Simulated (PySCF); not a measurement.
Single-point calculation, with input and output: C6H4F2

C6H4F2, computed with wB97M-V/6-31G*, RKS (PySCF 2.14.0).

A bond length was changed on purpose from its optimised value.

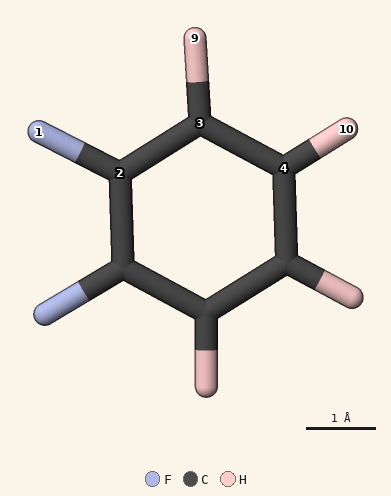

Fig. 1: The input geometry (stick view, seen on its broad side; atoms are numbered from 1 in the order of the input).

### Summary

```json
{"quantity": "outcome", "value": "converged"}
{"quantity": "total energy", "value": "−430.556265 hartree"}
{"quantity": "basis functions", "value": "120"}
{"quantity": "HOMO", "value": "−9.05 eV"}
{"quantity": "LUMO", "value": "2.01 eV"}
{"quantity": "dipole moment", "value": "2.21 D"}
{"quantity": "hardware", "value": "1 thread of Intel Xeon @ 2.70GHz, 189 GiB of memory available, shared host"}
{"quantity": "wall time", "value": "4.4 min"}
{"quantity": "peak memory", "value": "0.75 GiB"}
```

### The input (run.py)
```python
from pyscf import gto, dft

molecule = gto.M(
    atom=[
    ('F', (0.419402, -1.331528, 2.184314)),
    ('C', (0.170812, -0.680338, 1.049234)),
    ('C', (0.848742, 0.482572, 0.747994)),
    ('C', (0.572292, 1.142892, -0.440666)),
    ('C', (-0.376478, 0.637102, -1.315496)),
    ('C', (-1.056138, -0.533028, -1.008586)),
    ('C', (-0.778198, -1.186368, 0.174034)),
    ('F', (-1.417978, -2.311138, 0.489994)),
    ('H', (1.695040, 0.909930, 1.555870)),
    ('H', (1.102962, 2.056122, -0.679846)),
    ('H', (-0.592508, 1.152172, -2.243316)),
    ('H', (-1.802328, -0.951608, -1.672776)),
],
    basis='6-31g*',
    max_memory=1860,
    verbose=3,
    charge=0,
)

mf = dft.RKS(molecule, xc='wb97m-v')
mf.nlcgrids.level = 1
mf.conv_tol = 1e-10
mf.grids.level = 5
mf.kernel()
if not mf.converged:
    mf = mf.newton().run(mf.mo_coeff, mf.mo_occ)

energy = mf.e_tot
print('E = %.10f Eh' % energy)
```

Launched with:
```bash
OMP_NUM_THREADS=1 python run.py
```

### The program's output
```
converged SCF energy = -430.556265374349
E = -430.5562653743 Eh
```

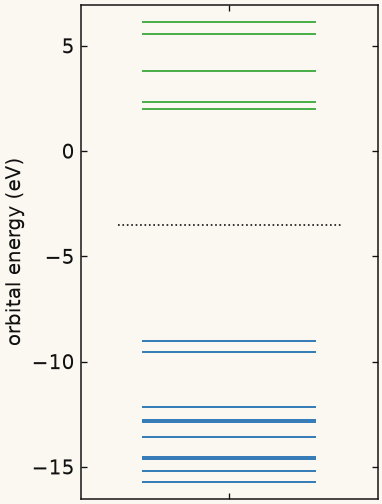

Fig. 2: Orbital energies near the frontier; the dotted line parts filled from empty levels, and levels within 0.02 eV of each other stand side by side. Highest filled −9.05 eV, lowest empty 2.01 eV, 11.06 eV apart.
